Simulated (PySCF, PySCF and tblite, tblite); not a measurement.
# C8H9N: a path driven as rotation about a bond, and NMR exchange, part 2 of 2

PySCF and tblite. Atoms count from 0. Earlier steps stand in the parts before.

## (9) Shieldings, end: PBE0/pcSseg-1

Job settings and geometry (Å):

```
{"job": {"kind": "nmr", "xc": "PBE0", "basis": "pcSseg-1", "pop": false}, "charge": 0, "multiplicity": 1}
C      2.665581    -0.214673     0.156977
C      2.126474     0.777481    -0.823101
N      0.928258     1.083898    -1.033041
C     -0.180566     0.503272    -0.447584
C     -1.023589     1.285493     0.342806
C     -2.189595     0.750993     0.852896
C     -2.546942    -0.557368     0.567682
C     -1.723564    -1.332195    -0.231663
C     -0.545645    -0.813150    -0.733412
H      3.183948    -1.009276    -0.378822
H      1.867497    -0.646057     0.757328
H      3.390265     0.272123     0.808022
H      2.866266     1.313540    -1.412128
H     -0.739718     2.304368     0.559883
H     -2.828476     1.362105     1.473960
H     -3.463242    -0.969099     0.963531
H     -1.996063    -2.352429    -0.460909
H      0.096135    -1.412218    -1.363790
```

Output:

```text
coarse grid: 15336 points
cycle   1  E = -364.4128552406  dE =  1.556e+00  |g| = 4.407e-01  |ddm| = 4.093e+00
cycle   2  E = -364.3983766336  dE =  1.448e-02  |g| = 5.292e-01  |ddm| = 1.070e+00
cycle   3  E = -364.4639719256  dE = -6.560e-02  |g| = 1.077e-01  |ddm| = 5.216e-01
cycle   4  E = -364.4660854728  dE = -2.114e-03  |g| = 4.494e-02  |ddm| = 9.705e-02
cycle   5  E = -364.4664776098  dE = -3.921e-04  |g| = 1.547e-02  |ddm| = 5.334e-02
cycle   6  E = -364.4665423471  dE = -6.474e-05  |g| = 4.034e-03  |ddm| = 2.119e-02
cycle   7  E = -364.4665463203  dE = -3.973e-06  |g| = 1.240e-03  |ddm| = 5.324e-03
final grid: 149008 points
cycle   8  E = -364.5182076141  dE = -4.090e-05  |g| = 7.817e-03  |ddm| = 5.002e-02
cycle   9  E = -364.5182036687  dE =  3.945e-06  |g| = 8.872e-03  |ddm| = 1.897e-02
cycle  10  E = -364.5182230807  dE = -1.941e-05  |g| = 2.073e-03  |ddm| = 1.042e-02
cycle  11  E = -364.5182241213  dE = -1.041e-06  |g| = 3.729e-04  |ddm| = 1.969e-03
cycle  12  E = -364.5182241503  dE = -2.902e-08  |g| = 1.149e-04  |ddm| = 4.267e-04
cycle  13  E = -364.5182241533  dE = -3.056e-09  |g| = 3.436e-05  |ddm| = 1.535e-04
cycle  14  E = -364.5182241536  dE = -2.206e-10  |g| = 1.323e-05  |ddm| = 3.623e-05
converged SCF energy = -364.5182241536

GIAO shielding tensors (ppm)
atom      isotropic    diamagn.    paramagn.     s11        s22        s33       span
  0 C      166.636     253.265     -86.629    144.302    169.274    186.334     42.032
  1 C       23.105     253.271    -230.166    -73.188     14.720    127.782    200.970
  2 N     -130.836     332.662    -463.498   -440.980   -142.550    191.021    632.002
  3 C       31.930     259.241    -227.311    -61.244     15.917    141.115    202.359
  4 C       61.997     249.960    -187.963    -32.968     49.209    169.750    202.718
  5 C       52.113     254.077    -201.964    -60.027     38.746    177.621    237.647
  6 C       59.536     254.065    -194.529    -48.528     47.966    179.171    227.699
  7 C       52.857     254.139    -201.282    -57.951     39.653    176.868    234.819
  8 C       66.680     252.503    -185.823    -23.048     58.562    164.527    187.575
  9 H       29.958      29.656       0.302     26.432     28.147     35.294      8.861
 10 H       29.374      33.136      -3.762     24.522     30.217     33.382      8.860
 11 H       30.064      29.057       1.007     26.901     27.565     35.726      8.825
 12 H       23.814      29.129      -5.315     21.301     23.357     26.782      5.480
 13 H       24.608      32.024      -7.416     20.966     24.503     28.356      7.390
 14 H       24.053      29.807      -5.754     21.007     24.439     26.714      5.706
 15 H       24.460      29.706      -5.245     21.364     25.237     26.779      5.415
 16 H       24.163      30.573      -6.410     21.004     24.498     26.987      5.983
 17 H       25.112      33.557      -8.445     21.457     24.814     29.066      7.608
```

Run time: 28 s. Hardware: 1 thread of Arm Neoverse V1, shared host; peak memory 0.89 GiB.

In short: HOMO -6.23 eV, LUMO -0.55 eV; dipole 2.19 D.

## (10) The path in numbers

Job settings and geometry (Å):

```
{"job": {"smiles": "CC=Nc1ccccc1", "charge": 0, "mult": 1, "motion": "rotation", "what": "imine", "atoms": [1, 2], "drives": [{"terms": [["t", [0, 1, 2, 3], 0.5], ["t", [12, 1, 2, 3], 0.5]], "by": 180, "n": 12}], "study": "path", "level": {"kind": "nmr", "xc": "PBE0", "basis": "pcSseg-1"}, "fields": [250, 270, 900], "first": 1, "seed": 899, "kind": "path"}, "charge": 0, "multiplicity": 1}
C      3.457186     0.329430    -0.126170
C      1.988213     0.483652    -0.283580
N      1.192989    -0.391861     0.143119
C     -0.184106    -0.275029     0.083366
C     -0.850122     0.868008     0.526905
C     -2.231379     0.910381     0.527668
C     -2.964260    -0.174264     0.076702
C     -2.307300    -1.313065    -0.363336
C     -0.928488    -1.372675    -0.349970
H      3.935560     0.320215    -1.104822
H      3.684219    -0.592690     0.400477
H      3.857892     1.176627     0.429374
H      1.654103     1.390200    -0.809462
H     -0.274001     1.706803     0.892118
H     -2.738796     1.797641     0.878546
H     -4.043435    -0.135635     0.074054
H     -2.876279    -2.162839    -0.711763
H     -0.406406    -2.254587    -0.688726
```

Output:

```text
stationary points (kcal/mol above the start)
  n  kind          group   xTB      DFT    lowest mode
  0  minimum      C1       0.00     0.00      87.0
  1  saddle       Cs       9.98    18.91    -256.1
  2  minimum      C1      -0.09     2.02      41.7

GFN2-xTB energies: T/K, barrier G, reaction G (kcal/mol), k forward, k back (1/s)
 150.00     9.18     0.13      0.065      0.102
 200.00     9.21     0.14        181        260
 250.00     9.24     0.16   2.17e+04   3.01e+04
 298.15     9.28     0.19   4.88e+05   6.68e+05
 350.00     9.33     0.22   5.42e+06   7.39e+06
 400.00     9.39     0.25   3.08e+07   4.21e+07
 500.00     9.53     0.32   3.57e+08   4.92e+08

PBE0/pcSseg-1 + D3(BJ) energies: T/K, barrier G, reaction G (kcal/mol), k forward, k back (1/s)
 150.00    18.12     2.24   6.29e-15   1.16e-11
 200.00    18.14     2.25   3.14e-08   9.06e-06
 250.00    18.17     2.27   0.000338     0.0326
 298.15    18.21     2.29      0.138       6.64
 350.00    18.27     2.32       14.3        405
 400.00    18.32     2.36        406   7.87e+03
 500.00    18.46     2.43   4.45e+04   5.12e+05
```

Barriers by level (kcal/mol; entropies in cal/(mol K)). Zero-point and thermal terms come from xTB in every row. ΔG‡ leaves symmetry out; the rate counts equivalent paths (a factor of 0.5); effective ΔG‡, where given, is the barrier that would give that rate by Eyring's equation alone:

```
                 level    ΔE‡  with zero-point    ΔH‡   ΔS‡  ΔG‡ (298 K)  ΔE of reaction  k at 298 K (1/s)  effective ΔG‡
              GFN2-xTB   9.98             9.18   9.03  -0.9         9.28           -0.09           4.9e+05           9.69
PBE0/pcSseg-1 + D3(BJ)  18.91            18.11  17.96  -0.9        18.21            2.01              0.14          18.62
```

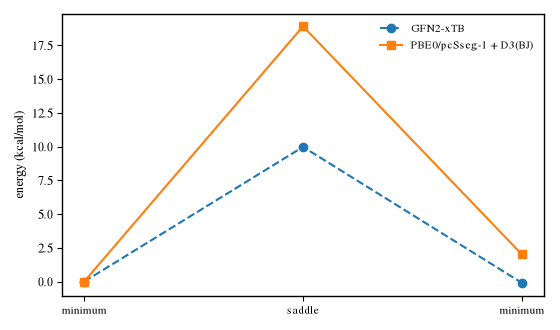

The xTB stationary points, at both levels.

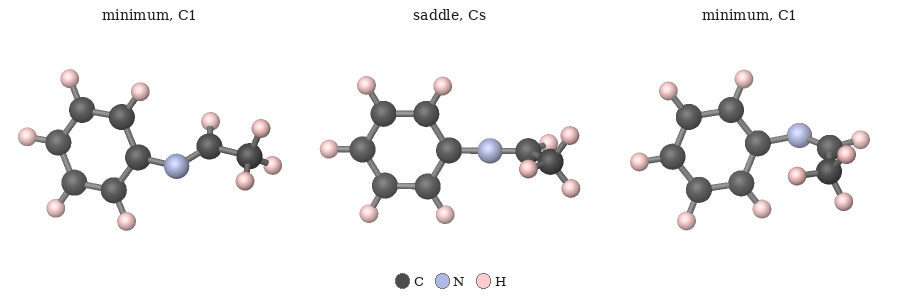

The stationary points in order.

Sites that the driver pairs across this motion, and where their lines would merge (no couplings; faster rotations or exchange between molecules can average them sooner):

```
nucleus        sites: shielding (ppm)  proton frequency (MHz)  spread (Hz)  coalescence (K)  lines at 298 K
    13C      C8: 57.8; C8 (end): 66.7                     900         2020        not given               –
    13C    C0: 158.8; C0 (end): 166.6                     900         1785        not given               –
    15N  N2: -115.1; N2 (end): -130.8                     900         1432        not given               –
    13C      C4: 66.1; C4 (end): 62.0                     900          922        not given               –
     1H  H17: 24.30; H17 (end): 25.11                     900          731        not given               –
    13C      C6: 57.1; C6 (end): 59.5                     900          546        not given               –
    13C      C3: 30.1; C3 (end): 31.9                     900          422        not given               –
    13C      C1: 24.6; C1 (end): 23.1                     900          332        not given               –
```

A dash: the driver gave no coalescence for this row (it judged the minor form too scarce).

Rows that set an atom against itself at the end compare its shielding in the two forms.

## (11) Shieldings, start: PBE0/def2-SVP

Job settings and geometry (Å):

```
{"job": {"kind": "nmr", "xc": "PBE0", "basis": "def2-SVP", "pop": false}, "charge": 0, "multiplicity": 1}
C      3.457186     0.329430    -0.126170
C      1.988213     0.483652    -0.283580
N      1.192989    -0.391861     0.143119
C     -0.184106    -0.275029     0.083366
C     -0.850122     0.868008     0.526905
C     -2.231379     0.910381     0.527668
C     -2.964260    -0.174264     0.076702
C     -2.307300    -1.313065    -0.363336
C     -0.928488    -1.372675    -0.349970
H      3.935560     0.320215    -1.104822
H      3.684219    -0.592690     0.400477
H      3.857892     1.176627     0.429374
H      1.654103     1.390200    -0.809462
H     -0.274001     1.706803     0.892118
H     -2.738796     1.797641     0.878546
H     -4.043435    -0.135635     0.074054
H     -2.876279    -2.162839    -0.711763
H     -0.406406    -2.254587    -0.688726
```

Output:

```text
coarse grid: 15336 points
cycle   1  E = -364.2064034776  dE =  1.471e+00  |g| = 4.225e-01  |ddm| = 5.161e+00
cycle   2  E = -364.1873379522  dE =  1.907e-02  |g| = 5.283e-01  |ddm| = 1.245e+00
cycle   3  E = -364.2544066899  dE = -6.707e-02  |g| = 1.115e-01  |ddm| = 6.545e-01
cycle   4  E = -364.2569114150  dE = -2.505e-03  |g| = 4.082e-02  |ddm| = 1.231e-01
cycle   5  E = -364.2572324120  dE = -3.210e-04  |g| = 1.576e-02  |ddm| = 5.777e-02
cycle   6  E = -364.2573043614  dE = -7.195e-05  |g| = 2.922e-03  |ddm| = 2.286e-02
cycle   7  E = -364.2573063615  dE = -2.000e-06  |g| = 1.188e-03  |ddm| = 4.312e-03
final grid: 149008 points
cycle   8  E = -364.3080138627  dE = -3.265e-05  |g| = 7.353e-03  |ddm| = 4.244e-02
cycle   9  E = -364.3080118900  dE =  1.973e-06  |g| = 7.993e-03  |ddm| = 2.012e-02
cycle  10  E = -364.3080283511  dE = -1.646e-05  |g| = 1.808e-03  |ddm| = 1.089e-02
cycle  11  E = -364.3080291632  dE = -8.121e-07  |g| = 2.681e-04  |ddm| = 1.942e-03
cycle  12  E = -364.3080291783  dE = -1.509e-08  |g| = 8.834e-05  |ddm| = 3.908e-04
cycle  13  E = -364.3080291802  dE = -1.871e-09  |g| = 2.844e-05  |ddm| = 1.316e-04
cycle  14  E = -364.3080291803  dE = -1.797e-10  |g| = 1.087e-05  |ddm| = 4.431e-05
converged SCF energy = -364.3080291803

GIAO shielding tensors (ppm)
atom      isotropic    diamagn.    paramagn.     s11        s22        s33       span
  0 C      171.152     248.593     -77.441    154.865    161.664    196.927     42.063
  1 C       42.465     259.047    -216.582    -29.173     17.750    138.818    167.991
  2 N      -84.324     325.855    -410.179   -346.506   -113.288    206.822    553.327
  3 C       47.320     259.137    -211.816    -34.600     21.778    154.783    189.383
  4 C       81.702     254.128    -172.426     -3.608     70.751    177.965    181.573
  5 C       69.010     251.407    -182.397    -32.948     52.113    187.864    220.812
  6 C       73.988     249.903    -175.915    -27.686     58.908    190.743    218.428
  7 C       69.291     250.763    -181.472    -32.617     51.383    189.107    221.723
  8 C       74.293     250.678    -176.386    -15.110     56.887    181.101    196.211
  9 H       29.653      27.883       1.770     27.241     27.496     34.222      6.980
 10 H       29.625      29.426       0.199     26.278     28.579     34.020      7.742
 11 H       29.889      28.189       1.700     26.725     28.155     34.786      8.060
 12 H       24.040      35.437     -11.397     22.431     23.168     26.521      4.091
 13 H       25.205      35.686     -10.480     21.314     25.238     29.064      7.749
 14 H       24.464      30.718      -6.254     21.202     24.487     27.704      6.502
 15 H       24.669      28.965      -4.296     21.517     24.918     27.573      6.056
 16 H       24.387      29.763      -5.376     21.183     24.557     27.422      6.239
 17 H       24.612      33.566      -8.953     21.128     24.194     28.514      7.386
```

It took 21 s on 1 thread of Arm Neoverse V1, shared host; peak memory 0.85 GiB.

In short: HOMO -6.34 eV, LUMO -0.68 eV; dipole 1.61 D.

## (12) Single-point energy, saddle of leg 1: PBE0/def2-SVP

Job settings and geometry (Å):

```
{"job": {"kind": "sp", "xc": "PBE0", "basis": "def2-SVP", "pop": false}, "charge": 0, "multiplicity": 1}
C      3.352207     0.052815     0.155003
C      2.212467     0.598307    -0.648064
N      1.024041     0.364351    -0.416192
C     -0.252947     0.118773    -0.175034
C     -0.990366     0.950489     0.681343
C     -2.319992     0.682884     0.926931
C     -2.948572    -0.403271     0.338792
C     -2.223454    -1.227299    -0.507340
C     -0.892798    -0.980128    -0.768274
H      4.006268    -0.530095    -0.491654
H      2.990126    -0.573070     0.965830
H      3.936570     0.876248     0.562689
H      2.500431     1.244079    -1.488951
H     -0.500837     1.797083     1.139615
H     -2.873766     1.333655     1.588702
H     -3.989992    -0.604854     0.537165
H     -2.701360    -2.077674    -0.972717
H     -0.328025    -1.622292    -1.427844
```

Output:

```text
coarse grid: 15336 points
cycle   1  E = -364.1716837731  dE =  1.578e+00  |g| = 4.433e-01  |ddm| = 5.159e+00
cycle   2  E = -364.1540564559  dE =  1.763e-02  |g| = 5.290e-01  |ddm| = 1.322e+00
cycle   3  E = -364.2284188304  dE = -7.436e-02  |g| = 6.600e-02  |ddm| = 6.936e-01
cycle   4  E = -364.2293255457  dE = -9.067e-04  |g| = 3.261e-02  |ddm| = 9.913e-02
cycle   5  E = -364.2295764390  dE = -2.509e-04  |g| = 9.165e-03  |ddm| = 3.764e-02
cycle   6  E = -364.2295945730  dE = -1.813e-05  |g| = 2.868e-03  |ddm| = 1.244e-02
cycle   7  E = -364.2295964115  dE = -1.839e-06  |g| = 1.066e-03  |ddm| = 4.407e-03
final grid: 149008 points
cycle   8  E = -364.2809137575  dE = -2.932e-05  |g| = 7.845e-03  |ddm| = 3.213e-02
cycle   9  E = -364.2809060404  dE =  7.717e-06  |g| = 9.756e-03  |ddm| = 2.259e-02
cycle  10  E = -364.2809290908  dE = -2.305e-05  |g| = 2.791e-03  |ddm| = 1.353e-02
cycle  11  E = -364.2809309988  dE = -1.908e-06  |g| = 2.361e-04  |ddm| = 2.812e-03
cycle  12  E = -364.2809310106  dE = -1.171e-08  |g| = 8.533e-05  |ddm| = 3.978e-04
cycle  13  E = -364.2809310124  dE = -1.874e-09  |g| = 2.475e-05  |ddm| = 1.346e-04
cycle  14  E = -364.2809310126  dE = -1.623e-10  |g| = 5.306e-06  |ddm| = 3.531e-05
converged SCF energy = -364.2809310126
```

Wall time 11 s (1 thread of Arm Neoverse V1, shared host); peak memory 0.63 GiB.

Key values: HOMO -5.21 eV, LUMO -0.33 eV; dipole 2.80 D.

## (13) Shieldings, end: PBE0/def2-SVP

Job settings and geometry (Å):

```
{"job": {"kind": "nmr", "xc": "PBE0", "basis": "def2-SVP", "pop": false}, "charge": 0, "multiplicity": 1}
C      2.665581    -0.214673     0.156977
C      2.126474     0.777481    -0.823101
N      0.928258     1.083898    -1.033041
C     -0.180566     0.503272    -0.447584
C     -1.023589     1.285493     0.342806
C     -2.189595     0.750993     0.852896
C     -2.546942    -0.557368     0.567682
C     -1.723564    -1.332195    -0.231663
C     -0.545645    -0.813150    -0.733412
H      3.183948    -1.009276    -0.378822
H      1.867497    -0.646057     0.757328
H      3.390265     0.272123     0.808022
H      2.866266     1.313540    -1.412128
H     -0.739718     2.304368     0.559883
H     -2.828476     1.362105     1.473960
H     -3.463242    -0.969099     0.963531
H     -1.996063    -2.352429    -0.460909
H      0.096135    -1.412218    -1.363790
```

Output:

```text
coarse grid: 15336 points
cycle   1  E = -364.2032602510  dE =  1.476e+00  |g| = 4.179e-01  |ddm| = 5.183e+00
cycle   2  E = -364.1901702891  dE =  1.309e-02  |g| = 5.016e-01  |ddm| = 1.156e+00
cycle   3  E = -364.2505026030  dE = -6.033e-02  |g| = 1.050e-01  |ddm| = 5.721e-01
cycle   4  E = -364.2526119786  dE = -2.109e-03  |g| = 4.291e-02  |ddm| = 1.137e-01
cycle   5  E = -364.2529785617  dE = -3.666e-04  |g| = 1.529e-02  |ddm| = 5.965e-02
cycle   6  E = -364.2530449308  dE = -6.637e-05  |g| = 3.615e-03  |ddm| = 2.303e-02
cycle   7  E = -364.2530481611  dE = -3.230e-06  |g| = 1.158e-03  |ddm| = 5.416e-03
final grid: 149008 points
cycle   8  E = -364.3039217445  dE = -3.623e-05  |g| = 7.353e-03  |ddm| = 3.975e-02
cycle   9  E = -364.3039193996  dE =  2.345e-06  |g| = 8.101e-03  |ddm| = 1.925e-02
cycle  10  E = -364.3039362170  dE = -1.682e-05  |g| = 1.872e-03  |ddm| = 1.084e-02
cycle  11  E = -364.3039370903  dE = -8.733e-07  |g| = 3.313e-04  |ddm| = 2.042e-03
cycle  12  E = -364.3039371143  dE = -2.399e-08  |g| = 9.920e-05  |ddm| = 4.783e-04
cycle  13  E = -364.3039371167  dE = -2.403e-09  |g| = 3.016e-05  |ddm| = 1.462e-04
cycle  14  E = -364.3039371169  dE = -1.751e-10  |g| = 1.257e-05  |ddm| = 4.234e-05
converged SCF energy = -364.3039371169

GIAO shielding tensors (ppm)
atom      isotropic    diamagn.    paramagn.     s11        s22        s33       span
  0 C      178.053     252.184     -74.130    158.960    179.620    195.580     36.619
  1 C       42.086     253.975    -211.889    -45.673     28.646    143.285    188.958
  2 N      -99.259     327.234    -426.493   -395.592   -109.507    207.322    602.915
  3 C       49.547     262.145    -212.598    -37.078     32.333    153.386    190.464
  4 C       78.746     250.287    -171.542     -9.254     62.696    182.795    192.049
  5 C       68.916     251.081    -182.165    -34.046     51.444    189.349    223.394
  6 C       76.305     250.586    -174.281    -23.236     61.258    190.894    214.130
  7 C       69.601     251.970    -182.369    -32.224     52.538    188.490    220.714
  8 C       82.912     253.490    -170.577      0.181     71.311    177.245    177.063
  9 H       30.166      30.004       0.162     26.711     28.360     35.428      8.717
 10 H       29.608      34.918      -5.311     24.685     30.550     33.587      8.902
 11 H       30.282      29.292       0.990     27.189     27.778     35.880      8.690
 12 H       24.103      29.090      -4.987     21.652     23.626     27.031      5.379
 13 H       24.934      33.180      -8.246     21.342     24.724     28.734      7.392
 14 H       24.387      30.012      -5.625     21.332     24.491     27.339      6.007
 15 H       24.806      29.705      -4.899     21.702     25.216     27.500      5.799
 16 H       24.492      31.136      -6.644     21.350     24.548     27.578      6.227
 17 H       25.382      35.338      -9.956     21.755     25.005     29.387      7.632
```

It took 22 s on 1 thread of Arm Neoverse V1, shared host; peak memory 0.81 GiB.

Key values: HOMO -6.13 eV, LUMO -0.43 eV; dipole 2.07 D.

## (14) Second level: PBE0/def2-SVP + D3(BJ)

Changed since step 10:

```diff
@@ -1,2 +1,2 @@
-{"job": {"smiles": "CC=Nc1ccccc1", "charge": 0, "mult": 1, "motion": "rotation", "what": "imine", "atoms": [1, 2], "drives": [{"terms": [["t", [0, 1, 2, 3], 0.5], ["t", [12, 1, 2, 3], 0.5]], "by": 180, "n": 12}], "study": "path", "level": {"kind": "nmr", "xc": "PBE0", "basis": "pcSseg-1"}, "fields": [250, 270, 900], "first": 1, "seed": 899, "kind": "path"}, "charge": 0, "multiplicity": 1}
+{"job": {"smiles": "CC=Nc1ccccc1", "charge": 0, "mult": 1, "motion": "rotation", "what": "imine", "atoms": [1, 2], "drives": [{"terms": [["t", [0, 1, 2, 3], 0.5], ["t", [12, 1, 2, 3], 0.5]], "by": 180, "n": 12}], "study": "path", "level": {"kind": "nmr", "xc": "PBE0", "basis": "def2-SVP", "wide": true}, "fields": [250, 270, 900], "first": 1, "seed": 899, "kind": "pathvar"}, "charge": 0, "multiplicity": 1}
 C      3.457186     0.329430    -0.126170
```

Output:

```text
stationary points (kcal/mol above the start)
  n  kind          group   xTB      DFT    lowest mode
  0  minimum      C1       0.00     0.00      87.0
  1  saddle       Cs       9.98    17.18    -256.1
  2  minimum      C1      -0.09     2.08      41.7

GFN2-xTB energies: T/K, barrier G, reaction G (kcal/mol), k forward, k back (1/s)
 150.00     9.18     0.13      0.065      0.102
 200.00     9.21     0.14        181        260
 250.00     9.24     0.16   2.17e+04   3.01e+04
 298.15     9.28     0.19   4.88e+05   6.68e+05
 350.00     9.33     0.22   5.42e+06   7.39e+06
 400.00     9.39     0.25   3.08e+07   4.21e+07
 500.00     9.53     0.32   3.57e+08   4.92e+08

PBE0/pcSseg-1 + D3(BJ) energies: T/K, barrier G, reaction G (kcal/mol), k forward, k back (1/s)
 150.00    18.12     2.24   6.29e-15   1.16e-11
 200.00    18.14     2.25   3.14e-08   9.06e-06
 250.00    18.17     2.27   0.000338     0.0326
 298.15    18.21     2.29      0.138       6.64
 350.00    18.27     2.32       14.3        405
 400.00    18.32     2.36        406   7.87e+03
 500.00    18.46     2.43   4.45e+04   5.12e+05

PBE0/def2-SVP + D3(BJ) energies: T/K, barrier G, reaction G (kcal/mol), k forward, k back (1/s)
 150.00    16.38     2.30   2.13e-12   4.84e-09
 200.00    16.40     2.31   2.48e-06   0.000835
 250.00    16.44     2.33     0.0111       1.21
 298.15    16.48     2.35       2.59        138
 350.00    16.53     2.38        174   5.37e+03
 400.00    16.59     2.42   3.61e+03   7.55e+04
 500.00    16.72     2.49   2.55e+05   3.13e+06
```

Barriers by level (kcal/mol; entropies in cal/(mol K)). Zero-point and thermal terms come from xTB in every row. ΔG‡ leaves symmetry out; the rate counts equivalent paths (a factor of 0.5); effective ΔG‡, where given, is the barrier that would give that rate by Eyring's equation alone:

```
                 level    ΔE‡  with zero-point    ΔH‡   ΔS‡  ΔG‡ (298 K)  ΔE of reaction  k at 298 K (1/s)  effective ΔG‡
              GFN2-xTB   9.98             9.18   9.03  -0.9         9.28           -0.09           4.9e+05           9.69
PBE0/pcSseg-1 + D3(BJ)  18.91            18.11  17.96  -0.9        18.21            2.01              0.14          18.62
PBE0/def2-SVP + D3(BJ)  17.17            16.37  16.22  -0.9        16.48            2.08               2.6          16.89
```

## (15) What came out

What follows sums up all 2 parts.

| quantity | value |
| --- | --- |
| barrier (PBE0/pcSseg-1 + D3(BJ)) | ΔE‡ 18.9, ΔG‡(298 K) 18.2 kcal/mol |
| barrier (GFN2-xTB) | ΔE‡ 10.0 kcal/mol |
| rate at 298 K | 0.14 s⁻¹ |
| end of the path | 2.0 kcal/mol from the start |
| stages that failed or stayed incomplete | 1 |

**Reading.** The saddle has a nearly straight angle, C1–N2–C3 (180°), which it lacks at the start: the motion passes through an in-plane inversion or a T-shaped form rather than a plain rotation or pyramidal inversion. DFT puts the top 18.9 kcal/mol above the start (xTB: 10.0); the rate from the DFT barrier is 0.14 s⁻¹ at 298 K. An error of 1.4 kcal/mol changes that rate tenfold. It was not proven that each saddle links the two ends. PBE0/def2-SVP + D3(BJ) moves the barrier from 18.9 to 17.2 kcal/mol.
